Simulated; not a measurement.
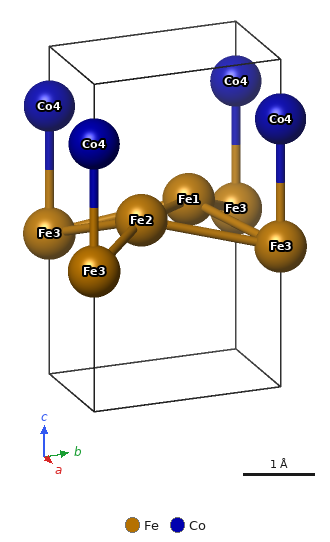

*The structure (ball-and-stick view of the cell of the calculation, seen slightly off an axis; atoms are numbered from 1 in the order of the input).*

## Single-point calculation, with input and output: Fe₃Co

- system: Fe₃Co (P6mm, 4 atoms in the cell)
- method: DFT PBE, scalar-relativistic, plane waves, PAW, spin-polarised

The structure was made by a generator, so it may or may not be a known phase. Figures and captions count atoms from 1; the log counts them from 0 in places.

The program's output:
```
Engine: dft, x86_64-unknown-linux-gnu
Pseudopotentials: kind: paw
Pseudopotential: Fe, paw, valence charge 16, recommended cutoff 420 eV (normal), Fe.paw
Pseudopotential: Co, paw, valence charge 17, recommended cutoff 420 eV (normal), Co.paw
Functional definition: PBE
  parameter kappa = 0.804
  parameter beta = 0.06672455060314922
  exchange = pbe_x(kappa = kappa, mu = beta*pi^2/3)
  correlation = pbe_c(beta = beta)
Crystal: 4 atoms, lattice volume = 48.556 Å³
Basis set: ecut = 420 eV, 945 PW (Γ), exchange–correlation on 48×48×64 points (8 copies of the dense FFT grid, shifted against one another)
Bands: 48, of which v1, the nominal top of the filled ones, is band 33 counted from 1 (32 counted from 0)
Symmetry: 12 space group operations
Space group: P6mm (ITA 183), of the structure as read, at distance tolerance 3.6e-5 Å
Magnetic group: BNS 183.185 (UNI 1415), of the structure as read, at distance tolerance 3.6e-5 Å
k-points: 21 of 144 (time reversal used)
Non-local potential: Fe, projectors of the file, l = 0: 3, l = 1: 2, l = 2: 3, l = 3: 1
Non-local potential: Co, projectors of the file, l = 0: 3, l = 1: 2, l = 2: 3, l = 3: 1
PAW form: soft (Blöchl's): semilocal exchange-correlation on the pseudo side does not see the compensation charge
PAW one-centre angular grid: Fe, 590 points (default); XC on 64 Gauss nodes
PAW one-centre angular grid: Co, 590 points (default); XC on 64 Gauss nodes
Initial density: superposition of atomic densities (chi_scale 0.1, normalization cell)
Starting moments: Σ|m| = 15 μB on 4 of 4 sites
Initial wavefunctions: pseudopotential atomic-orbital guess
Functional: x = pbe(κ = 0.804, μ = 0.2195149727645171), c = pbe(β = 0.06672455060314922)
SCF iter   1: F=—  HF=-18559.421490 eV  |F-HF|=—  |Δ(HF+E_count)|=         —  Δρ=2.70e-1 (↑1.04e-1 ↓2.70e-1)  dr2=5.49e1  dr2_m=1.12e1  M=9.242 μB ∫|m|=9.325 μB  β_m=0.30  ethr=3.10e-3  ⟨swp⟩=7.4  Hψ=8654  notcnv=0  defer=37
preconditioner: auto → Kerker (q_TF=auto, 2.864 Å⁻¹)  [metal: Δε(μ)=0.051 eV  Ē_g=12.239 eV  σ=0.100 eV  W_gap=0.28  n_scr=22 (ndim 8)  ℏωp=30.6 eV  f_vac=0.037  D(μ)=3.06/eV (n_scr^D=22)]
spin=Collinear: Kerker preconditioning applied to the charge; magnetization (m = ρ↑ − ρ↓) channel mixes plain (no charge-response kernel on spin).
SCF iter   2: F=—  HF=-18558.477215 eV  |F-HF|=—  |Δ(HF+E_count)|=   9.44e-1  Δρ=3.00e-1 (↑1.98e-1 ↓3.00e-1)  dr2=3.56e1  dr2_m=1.77e1  M=7.604 μB ∫|m|=7.742 μB  β_m=0.30  ethr=3.10e-3  ⟨swp⟩=3.9  Hψ=4748  notcnv=0  defer=216
Mixer restart at iter 2: flushing history
spin-set hold released at iteration 2 (the charge has settled, or the pull on large starting moments outlasts its swing): the magnetisation degrees of freedom join the quasi-Newton model from the next iteration; the mixer history was flushed
SCF iter   3: F=—  HF=-18559.584328 eV  |F-HF|=—  |Δ(HF+E_count)|=    1.11e0  Δρ=2.64e-1 (↑1.51e-1 ↓2.64e-1)  dr2=6.62e1  dr2_m=8.09e0  M=7.988 μB ∫|m|=8.151 μB  β_m=0.27  ethr=3.10e-3  ⟨swp⟩=4.2  Hψ=4884  notcnv=0  defer=243
SCF iter   4: F=—  HF=-18557.320190 eV  |F-HF|=—  |Δ(HF+E_count)|=    2.26e0  Δρ=1.66e-1 (↑1.36e-1 ↓1.66e-1)  dr2=1.07e1  dr2_m=7.32e0  M=7.151 μB ∫|m|=7.305 μB  β_m=0.22  ethr=3.10e-3  ⟨swp⟩=3.5  Hψ=4594  notcnv=0  defer=218
SCF iter   5: F=—  HF=-18557.122747 eV  |F-HF|=—  |Δ(HF+E_count)|=   1.97e-1  Δρ=9.90e-2 (↑7.87e-2 ↓9.90e-2)  dr2=3.68e0  dr2_m=2.90e0  M=6.713 μB ∫|m|=6.887 μB  β_m=0.33  ethr=3.10e-3  ⟨swp⟩=3.0  Hψ=3306  notcnv=0  defer=256
SCF iter   6: F=—  HF=-18557.161806 eV  |F-HF|=—  |Δ(HF+E_count)|=   3.91e-2  Δρ=5.65e-2 (↑5.65e-2 ↓3.84e-2)  dr2=1.68e0  dr2_m=6.37e-1  M=5.299 μB ∫|m|=5.491 μB  β_m=0.26  ethr=3.10e-3  ⟨swp⟩=3.0  Hψ=3194  notcnv=0  defer=256
SCF iter   7: F=—  HF=-18557.117005 eV  |F-HF|=—  |Δ(HF+E_count)|=   4.48e-2  Δρ=2.98e-2 (↑2.98e-2 ↓2.98e-2)  dr2=3.05e-1  dr2_m=2.90e-1  M=4.777 μB ∫|m|=4.998 μB  β_m=0.63  ethr=2.58e-3  ⟨swp⟩=2.5  Hψ=2699  notcnv=0  defer=242
SCF iter   8: F=—  HF=-18557.188291 eV  |F-HF|=—  |Δ(HF+E_count)|=   7.13e-2  Δρ=3.37e-2 (↑3.37e-2 ↓1.64e-2)  dr2=4.34e-1  dr2_m=1.93e-1  M=4.272 μB ∫|m|=4.462 μB  β_m=0.81  ethr=4.69e-4  ⟨swp⟩=2.3  Hψ=2395  notcnv=0  defer=242
SCF iter   9: F=—  HF=-18557.292491 eV  |F-HF|=—  |Δ(HF+E_count)|=   1.04e-1  Δρ=4.25e-2 (↑1.93e-2 ↓4.25e-2)  dr2=1.81e0  dr2_m=7.52e-2  M=4.302 μB ∫|m|=4.434 μB  β_m=0.91  ethr=4.69e-4  ⟨swp⟩=2.6  Hψ=2877  notcnv=0  defer=242  recentre
SCF iter  10: F=—  HF=-18557.254608 eV  |F-HF|=—  |Δ(HF+E_count)|=   3.79e-2  Δρ=1.41e-2 (↑1.13e-2 ↓1.41e-2)  dr2=8.09e-2  dr2_m=4.81e-2  M=3.960 μB ∫|m|=4.091 μB  β_m=0.95  ethr=4.69e-4  ⟨swp⟩=1.8  Hψ=2410  notcnv=0  defer=242
SCF iter  11: F=—  HF=-18557.285335 eV  |F-HF|=—  |Δ(HF+E_count)|=   3.07e-2  Δρ=1.90e-2 (↑1.07e-2 ↓1.90e-2)  dr2=3.08e-1  dr2_m=3.29e-2  M=3.537 μB ∫|m|=3.659 μB  β_m=0.98  ethr=1.24e-4  ⟨swp⟩=2.1  Hψ=2703  notcnv=0  defer=242  recentre
SCF iter  12: F=—  HF=-18557.272481 eV  |F-HF|=—  |Δ(HF+E_count)|=   1.29e-2  Δρ=9.16e-3 (↑9.16e-3 ↓7.67e-3)  dr2=1.15e-2  dr2_m=2.67e-2  M=3.647 μB ∫|m|=3.778 μB  β_m=0.99  ethr=1.24e-4  ⟨swp⟩=2.1  Hψ=2448  notcnv=0  defer=242
SCF iter  13: F=—  HF=-18557.284703 eV  |F-HF|=—  |Δ(HF+E_count)|=   1.22e-2  Δρ=4.15e-3 (↑1.58e-3 ↓4.15e-3)  dr2=7.00e-3  dr2_m=1.84e-3  M=3.315 μB ∫|m|=3.438 μB  β_m=0.89  ethr=1.76e-5  ⟨swp⟩=2.2  Hψ=3646  notcnv=0  defer=242
SCF iter  14: F=—  HF=-18557.284506 eV  |F-HF|=—  |Δ(HF+E_count)|=   1.97e-4  Δρ=2.65e-3 (↑2.65e-3 ↓2.64e-3)  dr2=5.88e-3  dr2_m=2.00e-3  M=3.187 μB ∫|m|=3.308 μB  β_m=0.91  ethr=1.08e-5  ⟨swp⟩=2.4  Hψ=3374  notcnv=0  defer=242
SCF iter  15: F=—  HF=-18557.288869 eV  |F-HF|=—  |Δ(HF+E_count)|=   4.36e-3  Δρ=1.18e-2 (↑5.55e-3 ↓1.18e-2)  dr2=1.12e-1  dr2_m=1.06e-2  M=3.053 μB ∫|m|=3.176 μB  β_m=0.93  ethr=9.04e-6  ⟨swp⟩=2.0  Hψ=2818  notcnv=0  defer=242  recentre
SCF iter  16: F=—  HF=-18557.287619 eV  |F-HF|=—  |Δ(HF+E_count)|=   1.25e-3  Δρ=9.21e-3 (↑3.88e-3 ↓9.21e-3)  dr2=7.09e-2  dr2_m=5.80e-3  M=2.992 μB ∫|m|=3.112 μB  β_m=0.97  ethr=9.04e-6  ⟨swp⟩=2.0  Hψ=2553  notcnv=0  defer=242
SCF iter  17: F=—  HF=-18557.287141 eV  |F-HF|=—  |Δ(HF+E_count)|=   4.77e-4  Δρ=6.10e-3 (↑3.04e-3 ↓6.10e-3)  dr2=3.23e-2  dr2_m=1.96e-3  M=2.853 μB ∫|m|=2.973 μB  β_m=0.98  ethr=9.04e-6  ⟨swp⟩=2.0  Hψ=2346  notcnv=0  defer=242
SCF iter  18: F=—  HF=-18557.285987 eV  |F-HF|=—  |Δ(HF+E_count)|=   1.15e-3  Δρ=1.97e-3 (↑1.01e-3 ↓1.97e-3)  dr2=2.82e-3  dr2_m=3.99e-4  M=2.867 μB ∫|m|=2.988 μB  β_m=0.99  ethr=9.04e-6  ⟨swp⟩=1.4  Hψ=1925  notcnv=0  defer=242
SCF iter  19: F=—  HF=-18557.286016 eV  |F-HF|=—  |Δ(HF+E_count)|=   2.84e-5  Δρ=4.51e-4 (↑4.51e-4 ↓3.64e-4)  dr2=2.09e-5  dr2_m=6.78e-5  M=2.825 μB ∫|m|=2.946 μB  β_m=1.00  ethr=4.35e-6  ⟨swp⟩=1.0  Hψ=1788  notcnv=0  defer=242
SCF iter  20: F=—  HF=-18557.285973 eV  |F-HF|=—  |Δ(HF+E_count)|=   4.28e-5  Δρ=7.20e-4 (↑4.66e-4 ↓7.20e-4)  dr2=4.33e-4  dr2_m=5.28e-5  M=2.755 μB ∫|m|=2.878 μB  β_m=1.00  ethr=3.21e-8  ⟨swp⟩=3.0  Hψ=3808  notcnv=0  defer=242
SCF iter  21: F=—  HF=-18557.286011 eV  |F-HF|=—  |Δ(HF+E_count)|=   3.78e-5  Δρ=1.87e-4 (↑1.71e-4 ↓1.87e-4)  dr2=4.43e-5  dr2_m=3.81e-6  M=2.710 μB ∫|m|=2.836 μB  β_m=1.00  ethr=3.21e-8  ⟨swp⟩=2.9  Hψ=3491  notcnv=0  defer=242
SCF iter  22: F=—  HF=-18557.286022 eV  |F-HF|=—  |Δ(HF+E_count)|=   1.14e-5  Δρ=2.12e-4 (↑2.12e-4 ↓1.68e-4)  dr2=3.35e-5  dr2_m=2.67e-6  M=2.706 μB ∫|m|=2.833 μB  β_m=0.89  ethr=3.21e-8  ⟨swp⟩=2.4  Hψ=3443  notcnv=0  defer=242
SCF iter  23: F=—  HF=-18557.286017 eV  |F-HF|=—  |Δ(HF+E_count)|=   4.99e-6  Δρ=1.07e-4 (↑7.31e-5 ↓1.07e-4)  dr2=1.21e-5  dr2_m=1.10e-6  M=2.714 μB ∫|m|=2.841 μB  β_m=0.95  ethr=3.21e-8  ⟨swp⟩=2.3  Hψ=2988  notcnv=0  defer=242
SCF iter  24: F=—  HF=-18557.286021 eV  |F-HF|=—  |Δ(HF+E_count)|=   3.95e-6  Δρ=1.27e-4 (↑9.01e-5 ↓1.27e-4)  dr2=2.11e-5  dr2_m=9.71e-7  M=2.703 μB ∫|m|=2.831 μB  β_m=0.90  ethr=1.87e-8  ⟨swp⟩=2.0  Hψ=2601  notcnv=0  defer=242
SCF iter  25: F=—  HF=-18557.286021 eV  |F-HF|=—  |Δ(HF+E_count)|=   2.33e-7  Δρ=6.17e-5 (↑5.22e-5 ↓6.17e-5)  dr2=5.81e-6  dr2_m=8.53e-8  M=2.700 μB ∫|m|=2.827 μB  β_m=0.77  ethr=1.87e-8  ⟨swp⟩=1.5  Hψ=1951  notcnv=0  defer=242
SCF iter  26: F=—  HF=-18557.286021 eV  |F-HF|=—  |Δ(HF+E_count)|=   1.47e-7  Δρ=1.67e-5 (↑1.33e-5 ↓1.67e-5)  dr2=4.81e-7  dr2_m=6.83e-9  M=2.699 μB ∫|m|=2.827 μB  β_m=0.86  ethr=8.94e-9  ⟨swp⟩=1.0  Hψ=1774  notcnv=0  defer=242
SCF iter  27: F=—  HF=-18557.286021 eV  |F-HF|=—  |Δ(HF+E_count)|=   8.47e-9  Δρ=1.44e-5 (↑1.44e-5 ↓1.24e-5)  dr2=3.35e-7  dr2_m=7.62e-9  M=2.699 μB ∫|m|=2.826 μB  β_m=0.83  ethr=7.41e-10  ⟨swp⟩=2.1  Hψ=2171  notcnv=0  defer=242
SCF iter  28: F=-18557.286021 eV  HF=-18557.286021 eV  |F-HF|=1.99e-8  |Δ(HF+E_count)|=   1.93e-8  Δρ=3.87e-6 (↑3.61e-6 ↓3.87e-6)  dr2=2.55e-8  dr2_m=6.70e-10  M=2.698 μB ∫|m|=2.826 μB  ethr=1.54e-10  ⟨swp⟩=12.1  Hψ=10996  notcnv=0
SCF 1 converged in 28 iterations: F = -18557.286021 eV  dr2 = 2.55e-8
  greatest PAW one-centre occupation: 1.003 electrons in one spin orbital (limit 2), on the Fe atom at site 2 (counted from 0), in its partial waves of l = 1
```

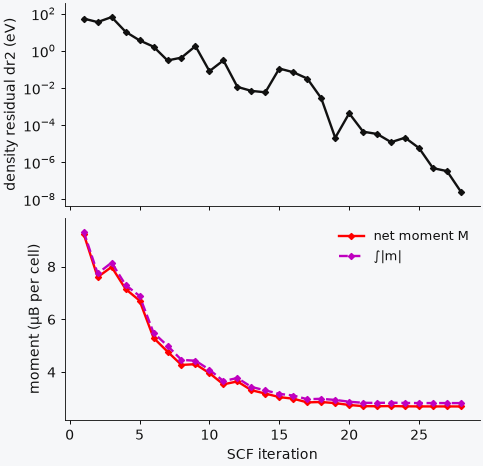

*Convergence of the self-consistent field: density residual dr2 and magnetic moment against the SCF iteration.*

The residual falls unevenly and jumps up by a factor of two or more 4 times on the way down. The net moment goes from 9.2 to 2.7 μB per cell.

```
SCF converged after 28 iterations
Magnetization: 2.6980 μB (33.8490 up, 31.1510 down)
Absolute magnetization: 2.8271 μB (∫|ρ↑−ρ↓|, with the PAW one-centre terms)
Spin contamination: 0.0951 ħ² per cell (⟨S²⟩ above its minimum at these occupations)
Per-site moments (μB) at R_I (Å): [(0.14275176857700345, 0.8243045495833803), (0.14275176857700334, 0.8243045495833803), (1.0762112434151108, 0.7509143545048512), (1.0794214635188926, 0.7509143545048512)]
Free energy (F): -18557.286021 eV
Harris-Foulkes:  -18557.286021 eV  (|F-HF|=1.99e-8)
Internal energy: -18557.250158 eV  (E = F + TS)
E sigma→0 (E₀):  -18557.268090 eV
Entropy (-TS):   -0.035863 eV (-8.966 meV/atom)
Fermi energy:    16.972116 eV
--- Per-component energies (eV) ---
  E_band       = -1040.314566
  E_kinetic    = 1561.168034
  E_local      = -13630.568018  (includes V_loc(G=0)·N_el)
  E_nonlocal   = 1118.470548
  E_hartree    = 5998.312700
  E_xc         = -523.171467
  E_vxc        = -674.889067  (∫ρ·V_xc dr)
  E_paw        = -5627.524122  (= ΣΔE_a)
  E_vpaw       = -1411.130273  (= ΣTr[D̂ρ^β])
  E_aug_tail   = 0.002324  (compensation charges beyond the density's cutoff)
  E_ewald      = -7453.940158
  E_smearing   = -0.035863  (= −TS)
  E_closure    = 0.000000  (closes the sum)
  Σ components = -18557.286021   (vs F -18557.286021, Δ=0.00e0)
--- Forces (eV/Å), atoms counted from 1 ---
  atom   1  Fe     0.00000000     0.00000000     2.34894519
  atom   2  Fe    -0.00000000    -0.00000000     2.34894519
  atom   3  Fe     0.00000000     0.00000000   -14.01521930
  atom   4  Co     0.00000000     0.00000000     9.31757773
  max |Σ_I F_I| component: 2.49e-4 eV/Å
--- Stress (GPa, compression-positive) ---
      115.864335       0.000000       0.000000
        0.000000     115.864335       0.000000
        0.000000      -0.000000      54.435463
  P = ⅓ Tr σ = 95.3880 GPa (953.880 kbar)
--- Band table (eV; the first three rows and the last of 42) ---
  k-point 0 ↑: bands = ["-78.9841", "-71.6590", "-70.7777", "-70.3693", "-43.0094", "-42.0272", "-42.0272", "-37.9235", "-37.9235", "-37.7595", "-37.5737", "-37.5737", "-36.6606", "-36.3169", "-36.0221", "-36.0221", "8.5639", "10.9086", "10.9086", "11.8451", "12.3011", "12.3011", "12.4853", "13.6141", "13.6141", "14.5852", "14.5852", "14.7613", "15.0446", "15.0446", "15.9320", "15.9320", "16.5533", "16.5533", "16.8483", "17.2669", "17.2669", "18.6004", "20.2761", "27.3900", "27.3900", "29.2161", "29.2161", "30.5983", "31.3882", "33.5661", "33.7093", "33.7093"]
  k-point 1 ↑: bands = ["-78.9840", "-71.6591", "-70.7777", "-70.3693", "-43.0066", "-42.0271", "-42.0271", "-37.9236", "-37.9236", "-37.7636", "-37.5737", "-37.5737", "-36.6606", "-36.3169", "-36.0221", "-36.0221", "8.7825", "10.9431", "10.9431", "11.9775", "12.2805", "12.2805", "12.5679", "13.6341", "13.6341", "14.2069", "14.5843", "14.5843", "15.0987", "15.0987", "15.7623", "15.7623", "16.5582", "16.5582", "16.8730", "17.0758", "17.2911", "17.2911", "22.8361", "27.9296", "27.9296", "29.5187", "29.5187", "30.3658", "31.2094", "32.0305", "32.0305", "33.1041"]
  k-point 2 ↑: bands = ["-78.9840", "-71.6591", "-70.7777", "-70.3693", "-43.0038", "-42.0271", "-42.0271", "-37.9236", "-37.9236", "-37.7678", "-37.5737", "-37.5737", "-36.6606", "-36.3169", "-36.0221", "-36.0221", "9.0343", "10.9784", "10.9784", "12.1490", "12.2606", "12.2606", "12.7354", "13.4817", "13.6537", "13.6537", "14.5834", "14.5834", "15.1956", "15.1956", "15.5544", "15.5544", "16.3766", "16.5631", "16.5631", "16.8979", "17.3111", "17.3111", "25.2337", "28.8843", "28.8843", "29.9882", "29.9882", "30.0216", "30.1379", "30.4661", "30.4661", "31.9866"]
  k-point 20 ↓: bands = ["-77.5963", "-70.4469", "-70.4469", "-70.1476", "-41.5575", "-40.7346", "-40.7346", "-37.6347", "-37.2722", "-37.2722", "-36.3151", "-36.3151", "-36.1758", "-35.9948", "-35.8368", "-35.8368", "10.6870", "11.0368", "11.0368", "11.6377", "12.1486", "12.1486", "14.1348", "14.8910", "14.8910", "15.0670", "15.0670", "16.0073", "16.0073", "16.8143", "17.0544", "17.4954", "17.7354", "17.7354", "18.2173", "18.2173", "18.5776", "18.7834", "18.7834", "20.2487", "21.4222", "21.4222", "31.1253", "32.5061", "32.5061", "34.1621", "34.1621", "35.0889"]
--- Löwdin populations: 4 sites ---
  site symbol       q [e]    m [muB]
     0     Fe     15.9158     0.1452
     1     Fe     15.9158     0.1452
     2     Fe     15.9122     1.2292
     3     Co     16.6782     1.2118
  spilling = 0.008892 (of n_electrons = 65.000000)
```

File populations.tsv:
```
# site	symbol	l	j	q_up	q_dn
# orbitals = lowdin
# n_electrons = 65.000000
# spilling = 0.008892
0	Fe	0_3S	-	0.981296	0.981139
0	Fe	0_4S	-	0.428928	0.435562
0	Fe	1_3P	-	2.993938	2.993384
0	Fe	2_3D	-	3.626326	3.475222
1	Fe	0_3S	-	0.981296	0.981139
1	Fe	0_4S	-	0.428928	0.435562
1	Fe	1_3P	-	2.993938	2.993384
1	Fe	2_3D	-	3.626326	3.475222
2	Fe	0_3S	-	0.982271	0.982316
2	Fe	0_4S	-	0.480521	0.457361
2	Fe	1_3P	-	2.992055	2.990966
2	Fe	2_3D	-	4.115864	2.910889
3	Co	0_3S	-	0.993980	0.993733
3	Co	0_4S	-	0.435721	0.426237
3	Co	1_3P	-	2.996707	2.995437
3	Co	2_3D	-	4.518598	3.317782
```

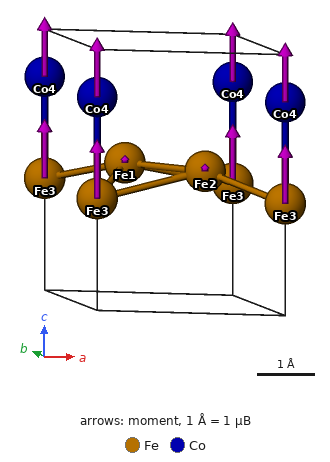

*Magnetic moments of the sites as pink arrows (ball-and-stick view of the cell of the calculation, seen slightly off an axis; atoms are numbered from 1 in the order of the input); small moments hardly show. The run is collinear, so the axis drawn is arbitrary.*

Site moments: Co4 (1.08 μB); Fe3 (1.08 μB); Fe1, Fe2 (0.14 μB). They are counted near the atoms and needn't add up to the moment of the cell.

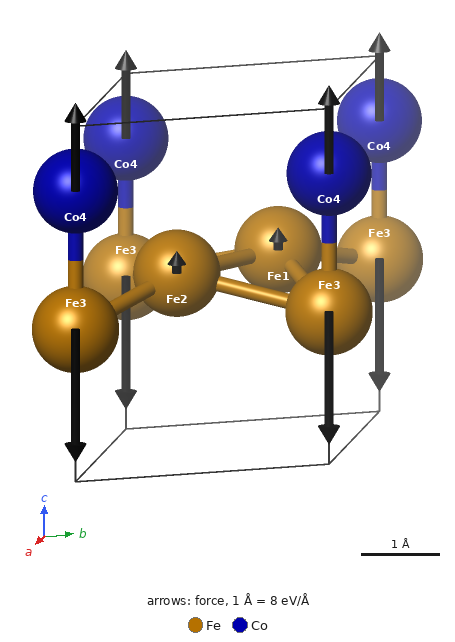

*Forces on the atoms as black arrows (ball-and-stick view of the cell of the calculation, seen slightly off an axis; atoms are numbered from 1 in the order of the input).*

The largest act on Fe3 (14.02 eV/Å); Co4 (9.32 eV/Å). The geometry is not a stationary point of this energy.

This output came from the following input.

The input:
```yaml
crystal:
  lattice:
    - [3.46118148, 0.0, 0.0]
    - [-1.73059074, 2.99747109, 0.0]
    - [0.0, 0.0, 4.68023673]
  atoms:
    - { symbol: Fe, position: [0.33333333, 0.66666667, 0.52070618], spin: 4.0 }
    - { symbol: Fe, position: [0.66666667, 0.33333333, 0.52070618], spin: 4.0 }
    - { symbol: Fe, position: [0.0, 0.0, 0.42876095], spin: 4.0 }
    - { symbol: Co, position: [0.0, 0.0, 0.8177153], spin: 3.0 }
basis:
  ecutwfc: 420
kpoints:
  mp_grid: { grid: [6, 6, 4] }
hamiltonian:
  xc: pbe
scf:
  occupations: { method: gaussian, width: 0.1 }
  lower_state_search: "off"
output:
  forces: true
  stress: true
  eigenvalues: true
  populations: true
magnetization:
  spin_polarized: true
```

Command:
```bash
dft run input.yaml --threads 4 --pin off --max-ram 8192MiB --backend cpu --events-out ev --progress --plain --runs-dir out
```

Key numbers:

| quantity | value |
| --- | --- |
| outcome | converged |
| space group (tolerance 0.01 Å) | P6mm (183) |
| electrons treated | 65 |
| free energy | −18557.2860 eV |
| Fermi energy | 16.972 eV |
| gap on the k-point mesh | none (metallic) |
| net moment of the cell | 2.70 μB |
| integrated absolute moment | 2.83 μB |
| pressure | 95.39 GPa |
| largest force (length of the vector) | 14.015 eV/Å |
| hardware | 4 threads of Intel Xeon (Granite Rapids), 128 GiB of memory available, shared host |
| wall time | 5.3 s (CPU time 18 s) |
| peak memory | 0.42 GiB |
